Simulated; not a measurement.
## Geometry relaxation of ZnH₄SO

ZnH₄SO, computed with RKS r2SCANh/def2-SVP.

The input holds or restrains some coordinates. It belongs to a series of runs on one base structure; here: pulled along the bonds that form and break, towards end A. Figures and captions count atoms from 1; the log counts them from 0 in places.

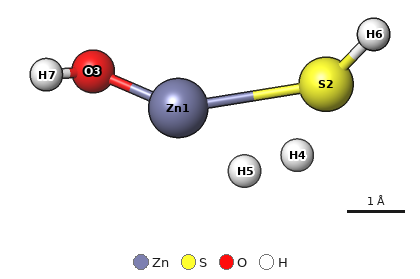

The structure as given in the input (ball-and-stick view, seen at a tilt; atoms are numbered from 1 in the order of the input). Sticks mark near contacts.

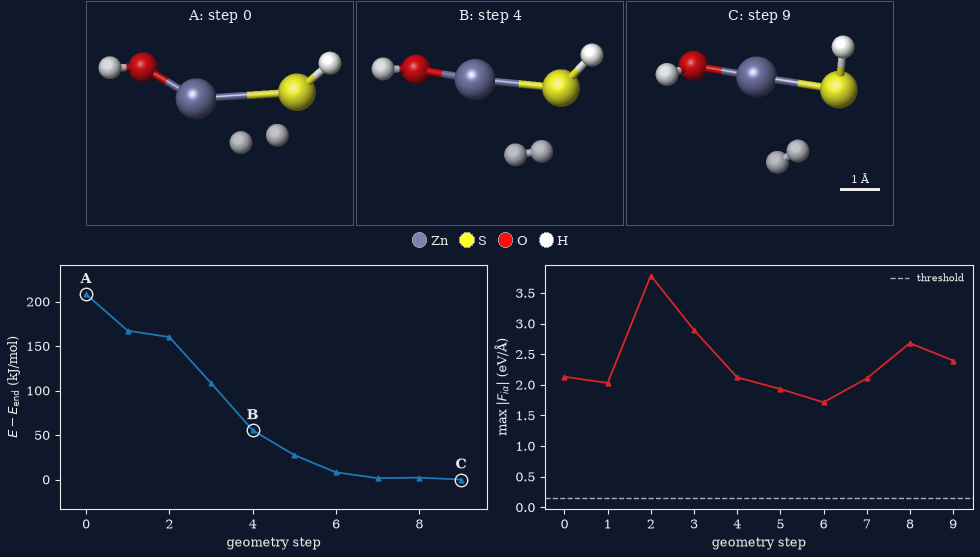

Frames of the restrained relaxation (ball-and-stick view, seen at a tilt) above the curves, on which the letters mark them (the first geometry is step 0 here and step 1 in the log).

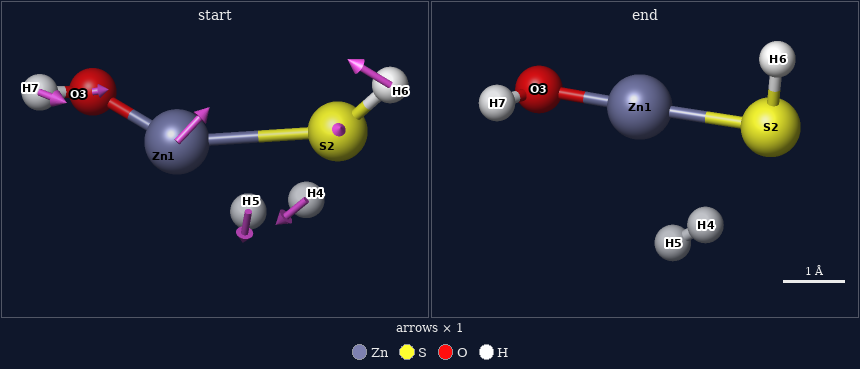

Before (left) and after (right) the restrained relaxation, at one scale (ball-and-stick view, seen at a tilt). The pink arrows give the displacements, at true length. Over 9 geometry steps the energy falls by 208.4 kJ/mol. Largest force component: 2.1 eV/Å at the start, 2.4 eV/Å at the end. The atom that moves furthest after the best rigid fit is H6 (0.87 Å). By element the largest moves are H 0.87 Å, Zn 0.79 Å, O 0.28 Å, S 0.26 Å. Among the contacts that change: Zn1–S2 2.652 → 2.239 Å, H4–H5 0.975 → 0.702 Å, Zn1–O3 1.743 → 1.765 Å, O3–H7 0.956 → 0.962 Å. New bonds form: H4–H5 (0.97 → 0.70 Å). Among the angles that change: Zn1–S2–H6 135.7° → 95.1°, S2–Zn1–O3 142.3° → 175.8°, Zn1–O3–H7 123.9° → 115.6°. (Atoms are counted from 1 in the order of the input.)

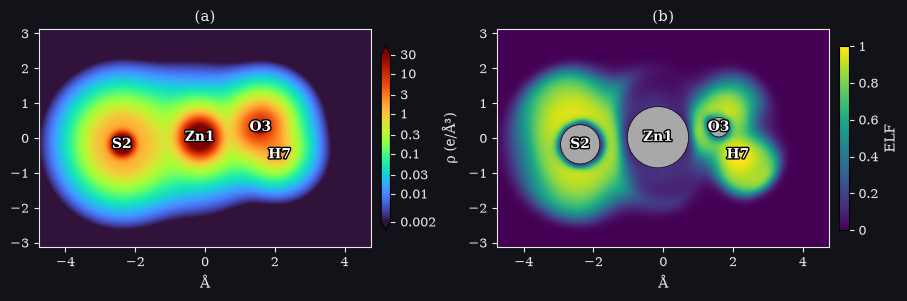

(a) electron density; (b) electron localisation function on the plane of atoms Zn1, O3 and H7. Grey discs, where drawn, cover atomic cores. Atoms in the plane: Zn, S, O and H. Zn–O (1.76 Å): ρ is about 0.88 e/Å³ halfway; the ELF peaks at about 0.85 in the valence shell of O, 0.6 Å from its nucleus, and is about 0.20 at the midpoint. Zn–S (2.24 Å): ρ is about 0.59 e/Å³ halfway; the ELF peaks at about 0.85 in the valence shell of S, 0.9 Å from its nucleus, and is about 0.60 at the midpoint.

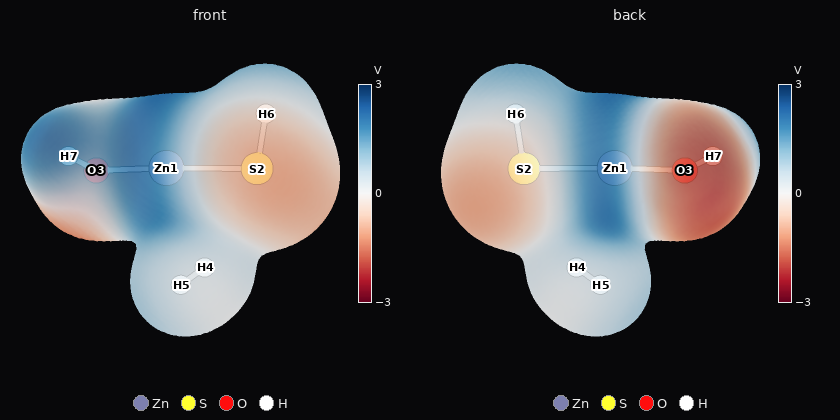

The molecular electrostatic potential painted on the density surface at 0.002 e/bohr³, seen at a tilt and from behind; the colour scale runs from red (negative) to blue (positive).

The input and output of the run follow.

### The input
```yaml
crystal:
  periodic: [false, false, false]
  atoms:
    - { symbol: Zn, position_ang: [0.3354, 0.3697, -0.7286] }
    - { symbol: S, position_ang: [0.1806, -1.4233, 1.2187] }
    - { symbol: O, position_ang: [-0.611, 1.1365, -1.9755] }
    - { symbol: H, position_ang: [0.0593, 0.268, 1.8241] }
    - { symbol: H, position_ang: [0.1956, 0.9932, 1.1874] }
    - { symbol: H, position_ang: [0.094, -2.7665, 1.2894] }
    - { symbol: H, position_ang: [-0.254, 1.4224, -2.8155] }
basis:
  gaussian: { orbitals: def2-SVP }
hamiltonian:
  xc: r2scanh
relax:
  f_tol: 0.15
  max_steps: 25
  restrain:
    - { distance: [0, 4], at: 2.83, k: 30.0 }
    - { distance: [3, 1], at: 2.66, k: 30.0 }
    - { distance: [0, 1], at: 2.27, k: 30.0 }
    - { distance: [3, 4], at: 0.62, k: 30.0 }
output:
  orbitals: {}
```

Run as:
```bash
dft run input.yaml --threads 2 --pin off --max-ram 3072MiB --backend cpu --events-out ev --progress --plain --runs-dir out
```

### Output
```
The last accepted step is kept in [file] (removed where the run ends without a failure and the disk answers)
Engine: dft, x86_64-unknown-linux-gnu
Functional definition: r2SCANh
  parameter a = 0.1
  parameter k0 = 0.174
  parameter k1 = 0.065
  parameter a1 = 4.9479
  exchange = (1 - a)*r2scan_x(k0 = k0, k1 = k1, a1 = a1) + a*exact_x
  correlation = r2scan_c
850 factors; integrals over basis functions are off by at most 3.1e-4 eV
mean field evaluation 1: about -61343.4531 eV, gradient 6.3e1 eV
mean field evaluation 2: about -61275.0886 eV, gradient 1.7e2 eV
mean field evaluation 4: about -61349.7830 eV, gradient 2.0e1 eV
mean field evaluation 8: about -61350.8463 eV, gradient 2.8e-1 eV
mean field evaluation 16: about -61350.8466 eV, gradient 3.9e-5 eV
mean field -61350.84657879 eV, -2254.6020266731 hartree, gradient 3.9e-5 eV, S^2 0.000000; 0 other end points of the search recorded, 0 dependent functions left out
the calculation of the forces begins
reference -61350.84659198 eV, -2254.6020271578 hartree; 29, 29 occupied and 54, 54 virtual orbitals, 850 factors
relax step   1: F+E_penalty+E_count = -61350.84657879 eV  Δ(F+E_penalty+E_count) = +0.000e0 eV  max|allowed force component| = 2.131e0 eV/Å  E_restraint = 24.99965885 eV  max|allowed force component, restraints' pulls added| = 3.385e1 eV/Å  Δτ_max = 0.0000 Å  (27 SCF iters, accepted)
  distance Zn 0 - H 4 = 2.0197 Å
  distance H 3 - S 1 = 1.8005 Å
  distance Zn 0 - S 1 = 2.6516 Å
  distance H 3 - H 4 = 0.9746 Å
these checks for a lower state are left out or cut short: starts, cluster_reference, orbital_swaps, neighbouring_geometries, increment
850 factors; integrals over basis functions are off by at most 3.1e-4 eV
mean field -61351.27186684 eV, -2254.6176557206 hartree, gradient 1.8e-5 eV, S^2 0.000000; 0 other end points of the search recorded, 0 dependent functions left out
[... from here on the field's lines of each further geometry are left out, up to the last ...]
relax step   2: F+E_penalty+E_count = -61351.27186684 eV  Δ(F+E_penalty+E_count) = -4.253e-1 eV  max|allowed force component| = 2.031e0 eV/Å  E_restraint = 10.06862574 eV  max|allowed force component, restraints' pulls added| = 1.772e1 eV/Å  Δτ_max = 0.1949 Å  (31 SCF iters, accepted)
relax step   3: F+E_penalty+E_count = -61351.34641822 eV  Δ(F+E_penalty+E_count) = -7.455e-2 eV  max|allowed force component| = 3.784e0 eV/Å  E_restraint = 2.07512755 eV  max|allowed force component, restraints' pulls added| = 7.309e0 eV/Å  Δτ_max = 0.1947 Å  (31 SCF iters, accepted)
relax step   4: F+E_penalty+E_count = -61351.88205949 eV  Δ(F+E_penalty+E_count) = -5.356e-1 eV  max|allowed force component| = 2.896e0 eV/Å  E_restraint = 0.09351760 eV  max|allowed force component, restraints' pulls added| = 2.088e0 eV/Å  Δτ_max = 0.1943 Å  (30 SCF iters, accepted)
relax step   5: F+E_penalty+E_count = -61352.43200549 eV  Δ(F+E_penalty+E_count) = -5.499e-1 eV  max|allowed force component| = 2.122e0 eV/Å  E_restraint = 0.08881452 eV  max|allowed force component, restraints' pulls added| = 9.248e-1 eV/Å  Δτ_max = 0.1949 Å  (28 SCF iters, accepted)
relax step   6: F+E_penalty+E_count = -61352.72155425 eV  Δ(F+E_penalty+E_count) = -2.895e-1 eV  max|allowed force component| = 1.932e0 eV/Å  E_restraint = 0.10065570 eV  max|allowed force component, restraints' pulls added| = 1.130e0 eV/Å  Δτ_max = 0.1952 Å  (29 SCF iters, accepted)
relax step   7: F+E_penalty+E_count = -61352.92245437 eV  Δ(F+E_penalty+E_count) = -2.009e-1 eV  max|allowed force component| = 1.714e0 eV/Å  E_restraint = 0.12313750 eV  max|allowed force component, restraints' pulls added| = 4.344e-1 eV/Å  Δτ_max = 0.1999 Å  (29 SCF iters, accepted)
relax step   8: F+E_penalty+E_count = -61352.99001739 eV  Δ(F+E_penalty+E_count) = -6.756e-2 eV  max|allowed force component| = 2.105e0 eV/Å  E_restraint = 0.11803487 eV  max|allowed force component, restraints' pulls added| = 3.031e-1 eV/Å  Δτ_max = 0.1999 Å  (28 SCF iters, accepted)
relax step   9: F+E_penalty+E_count = -61352.98433202 eV  Δ(F+E_penalty+E_count) = +5.685e-3 eV  max|allowed force component| = 2.681e0 eV/Å  E_restraint = 0.10017802 eV  max|allowed force component, restraints' pulls added| = 6.025e-1 eV/Å  Δτ_max = 0.1142 Å  (28 SCF iters, accepted)
the calculation of the forces begins
reference -61353.00640966 eV, -2254.6813989935 hartree; 29, 29 occupied and 54, 54 virtual orbitals, 850 factors
relax step  10: F+E_penalty+E_count = -61353.00639739 eV  Δ(F+E_penalty+E_count) = -2.207e-2 eV  max|allowed force component| = 2.397e0 eV/Å  E_restraint = 0.11671393 eV  max|allowed force component, restraints' pulls added| = 3.948e-2 eV/Å  Δτ_max = 0.0533 Å  (29 SCF iters, accepted)
  distance Zn 0 - H 4 = 2.8288 Å
  distance H 3 - S 1 = 2.6653 Å
  distance Zn 0 - S 1 = 2.2388 Å
  distance H 3 - H 4 = 0.7023 Å
850 factors; integrals over basis functions are off by at most 4.4e-4 eV
mean field evaluation 96: about -61353.0064 eV, gradient 1.3e-4 eV
mean field -61353.00639739 eV, -2254.6813985426 hartree, gradient 2.3e-5 eV, S^2 0.000000; 1 other end points of the search recorded, 0 dependent functions left out
the calculation of the forces begins
reference -61353.00640966 eV, -2254.6813989935 hartree; 29, 29 occupied and 54, 54 virtual orbitals, 850 factors
Total energy: -61353.00640966 eV, -2254.6813989935 hartree
Atom 0 at    -0.131561    -0.218361    -0.549191 Å, force     0.204790    -0.594075     0.722981 eV/Å
Atom 1 at     0.337686    -1.645539     1.110623 Å, force    -0.167613     0.426777    -0.725304 eV/Å
Atom 2 at    -0.611820     0.936023    -1.794829 Å, force     0.013233     0.020732    -0.039478 eV/Å
Atom 3 at     0.113817     0.935257     1.737796 Å, force     0.058900    -2.252763     0.567718 eV/Å
Atom 4 at     0.091667     1.621111     1.588288 Å, force    -0.079494     2.396906    -0.546359 eV/Å
Atom 5 at     0.145623    -2.757595     0.369313 Å, force    -0.009691     0.007311    -0.000741 eV/Å
Atom 6 at     0.054489     1.129104    -2.461999 Å, force    -0.020125    -0.004888     0.021184 eV/Å
Dipole moment:     0.213061    -0.061210    -0.315287 e Å
```

### Trajectory as extended XYZ (Å, eV, eV/Å), 10 frames, from step=1 to step=10
```
7
Properties=species:S:1:pos:R:3:forces:R:3 step=1 energy=-61350.84658
Zn    0.3354    0.3697   -0.7286   -0.2923  -1.6126   2.1315
S     0.1806   -1.4233    1.2187    0.3649   0.8316  -1.1688
O    -0.6110    1.1365   -1.9755   -0.2933   0.3011  -0.4395
H     0.0593    0.2680    1.8241    0.2518   1.7080  -1.5036
H     0.1956    0.9932    1.1874   -0.1619  -0.8894   1.3028
H     0.0940   -2.7665    1.2894   -0.0415  -0.3814  -0.1568
H    -0.2540    1.4224   -2.8155    0.1723   0.0427  -0.1656
7
Properties=species:S:1:pos:R:3:forces:R:3 step=2 energy=-61351.27187
Zn    0.3349    0.2379   -0.7987   -0.4414  -1.9947   1.4552
S     0.2023   -1.4916    1.0800    0.2271   2.0310  -0.1290
O    -0.6096    1.1372   -1.9772   -0.1211   0.2151   0.0022
H     0.0537    0.4609    1.8510   -0.1637  -0.5673   0.5092
H     0.1793    1.0209    1.3749    0.2252   1.4427  -0.6871
H     0.0926   -2.7887    1.2877    0.0587  -1.1855  -0.9891
H    -0.2534    1.4233   -2.8177    0.2151   0.0588  -0.1615
7
Properties=species:S:1:pos:R:3:forces:R:3 step=3 energy=-61351.34642
Zn    0.3216    0.0593   -0.8671   -0.8554  -1.5996   0.6649
S     0.2229   -1.5486    0.9394    0.2692   2.6384   0.0482
O    -0.6001    1.1354   -1.9659    0.3586  -0.1683   0.3714
H     0.0426    0.6298    1.9473   -0.8200  -3.2358   2.8562
H     0.1657    1.1175    1.5106    0.8470   3.7840  -2.9385
H     0.0964   -2.8155    1.2499    0.0255  -1.3621  -1.0836
H    -0.2492    1.4221   -2.8142    0.1750  -0.0566   0.0815
7
Properties=species:S:1:pos:R:3:forces:R:3 step=4 energy=-61351.88206
Zn    0.2562   -0.1208   -0.8997   -1.0273  -0.6778  -0.0358
S     0.2466   -1.5529    0.8719    0.3148   1.8494   0.4277
O    -0.5756    1.1215   -1.9356    0.6038  -0.5635   0.5106
H     0.0248    0.7642    2.0453   -0.7829  -2.5408   2.5528
H     0.1681    1.2286    1.5744    0.7921   2.8958  -2.5819
H     0.1076   -2.8436    1.1344   -0.0369  -0.7939  -1.1258
H    -0.2278    1.4031   -2.7908    0.1364  -0.1692   0.2524
7
Properties=species:S:1:pos:R:3:forces:R:3 step=5 energy=-61352.43201
Zn    0.1656   -0.2034   -0.8783   -0.7436  -0.3824   0.1785
S     0.2793   -1.5189    0.9578    0.1620   0.2673   0.1711
O    -0.5537    1.1000   -1.9002    0.4393  -0.5340   0.3635
H     0.0141    0.8609    2.0833   -0.6475  -1.6253   2.1031
H     0.1765    1.2757    1.5514    0.6541   1.9138  -2.1222
H     0.1128   -2.8761    0.9422    0.0315   0.5369  -0.9248
H    -0.1947    1.3617   -2.7562    0.1042  -0.1762   0.2309
7
Properties=species:S:1:pos:R:3:forces:R:3 step=6 energy=-61352.72155
Zn    0.0703   -0.2656   -0.8357   -0.3610  -0.1697   0.5180
S     0.3252   -1.4979    1.0442   -0.1183  -0.6052  -0.7150
O    -0.5384    1.0688   -1.8668    0.2441  -0.4497   0.2449
H     0.0105    0.9264    2.0965   -0.5759  -1.2249   1.9318
H     0.1781    1.3019    1.5287    0.5806   1.4980  -1.9243
H     0.1080   -2.8429    0.7499    0.1496   1.1305  -0.2405
H    -0.1539    1.3094   -2.7168    0.0809  -0.1791   0.1852
7
Properties=species:S:1:pos:R:3:forces:R:3 step=7 energy=-61352.92245
Zn   -0.0362   -0.2925   -0.7312   -0.0752  -0.2963   0.6327
S     0.2934   -1.5757    1.0838   -0.0340   0.2906  -0.6589
O    -0.5953    0.9886   -1.8299    0.3460  -0.0811  -0.2057
H     0.0480    0.9341    1.9327   -0.3715  -1.5443   1.3468
H     0.1690    1.4681    1.4850    0.3582   1.7143  -1.3501
H     0.1586   -2.8374    0.6139   -0.0236   0.1921  -0.1992
H    -0.0376    1.3148   -2.5542   -0.1998  -0.2753   0.4344
7
Properties=species:S:1:pos:R:3:forces:R:3 step=8 energy=-61352.99002
Zn   -0.1179   -0.2442   -0.6329    0.1199  -0.4965   0.7736
S     0.2877   -1.5954    1.1055   -0.1168   0.3898  -0.7599
O    -0.6070    0.9541   -1.8348   -0.2567  -0.1434   0.3031
H     0.1034    0.9381    1.9034   -0.1083  -1.9391   1.2018
H     0.1319    1.5437    1.5475    0.0900   2.1051  -1.1891
H     0.1786   -2.7590    0.4311   -0.0182   0.0006  -0.0366
H     0.0232    1.1627   -2.5199    0.2901   0.0835  -0.2929
7
Properties=species:S:1:pos:R:3:forces:R:3 step=9 energy=-61352.98433
Zn   -0.1274   -0.2290   -0.5800    0.1682  -0.5347   0.6777
S     0.3162   -1.6307    1.1075   -0.1432   0.4102  -0.7014
O    -0.6080    0.9459   -1.8093   -0.0636  -0.0507   0.0889
H     0.1209    0.9360    1.7907    0.0828  -2.5346   0.9202
H     0.0963    1.5943    1.5690   -0.1018   2.6815  -0.9078
H     0.1603   -2.7735    0.4061   -0.0174   0.0284  -0.0356
H     0.0417    1.1570   -2.4840    0.0750  -0.0001  -0.0421
7
Properties=species:S:1:pos:R:3:forces:R:3 step=10 energy=-61353.00640
Zn   -0.1316   -0.2184   -0.5492    0.2048  -0.5941   0.7230
S     0.3377   -1.6455    1.1106   -0.1676   0.4268  -0.7253
O    -0.6118    0.9360   -1.7948    0.0132   0.0207  -0.0395
H     0.1138    0.9353    1.7378    0.0589  -2.2528   0.5677
H     0.0917    1.6211    1.5883   -0.0795   2.3969  -0.5464
H     0.1456   -2.7576    0.3693   -0.0097   0.0073  -0.0007
H     0.0545    1.1291   -2.4620   -0.0201  -0.0049   0.0212
```

### Key numbers

```tsv
quantity	value
outcome	converged under the restraints of the input
total energy	−61353.0064 eV
mean-field energy	−61353.0064 eV
largest force (length of the vector) at the end, held atoms and coordinates included	2.460 eV/Å
hardware	2 threads of Intel Xeon (Sapphire Rapids), 16 GiB of memory available, shared host
wall time	20 s (CPU time 39 s)
peak memory	0.21 GiB
```
